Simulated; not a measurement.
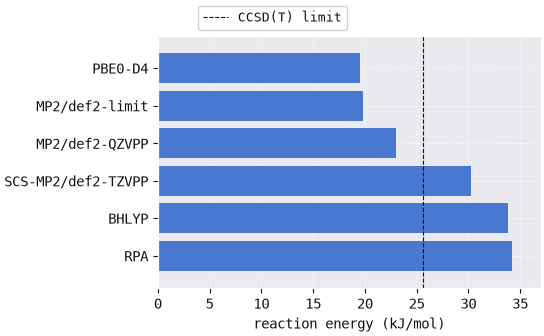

Electronic reaction energy of CH₅ClFNOSi (CO[Si](N)(F)Cl) + HBr (Br) → SiNH₂BrClF (N[Si](F)(Cl)Br) + CH₄O (CO) (SMILES in brackets) at several levels (functionals in def2-TZVPP unless a basis is named), isolated molecules at PBE0-D4 triple-zeta geometries, minima by their frequencies, no zero-point or thermal terms. The line is frozen-core CCSD(T) at the basis limit (MP2 extrapolated from triple and quadruple zeta, plus CCSD(T) less MP2 in a smaller set). RPA holds a correlation term that converges slowly with the basis, so part of the distance to the limit is basis error. No dispersion term is added to BHLYP. The distance of MP2/def2-QZVPP and SCS-MP2/def2-TZVPP to the limit includes basis error. The limit lies 6.5 kJ/mol from CCSD(T)/def2-TZVPP, so the line itself is uncertain by a part of that.

What range do the values span, the line included?

Answer. From 19.5 kJ/mol (PBE0-D4) to 34.2 kJ/mol (RPA).

Give the values.

Answer.
| level | kJ/mol | less CCSD(T) limit |
| --- | --- | --- |
| PBE0-D4 | 19.5 | −6.1 |
| MP2/def2-limit | 19.9 | −5.8 |
| MP2/def2-QZVPP | 23.1 | −2.6 |
| SCS-MP2/def2-TZVPP | 30.2 | 4.6 |
| BHLYP | 33.8 | 8.2 |
| RPA | 34.2 | 8.6 |
| CCSD(T) limit | 25.6 | 0.0 |

Caveats: no scalar relativity up to krypton; outer-core shells are correlated without core-valence functions, which makes the correlated values less sure; one conformer of each flexible molecule.
